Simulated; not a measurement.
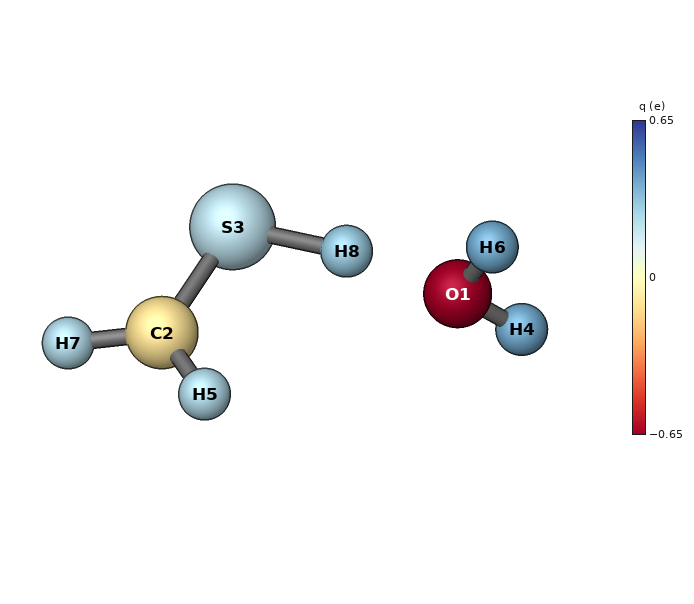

Atoms are coloured by their Mulliken charges. State: charge +1, singlet. The geometry was computed by an optimisation with PBE0-D4/def2-TZVP. No frequency run is at hand to confirm it as a minimum. Level of theory: RKS PBE0-D4/def2-TZVP.

Which atom carries the highest charge (most positive or least negative)?

Answer. H4, H6 (0.39 e).

And the lowest?

Answer. O1 (−0.65 e).

List the Mulliken charges.

```
atom  value (e)
  O1      −0.65
  C2      −0.11
  S3       0.21
  H4       0.39
  H5       0.23
  H6       0.39
  H7       0.24
  H8       0.30
```

Mulliken values depend strongly on the basis set and can even reverse the polarity of a bond.

Run time: the PBE0-D4/def2-TZVP run behind this (8 atoms in its input) took 19 s on 2 threads of Arm Neoverse V1. The host was shared, and the program was a development build.
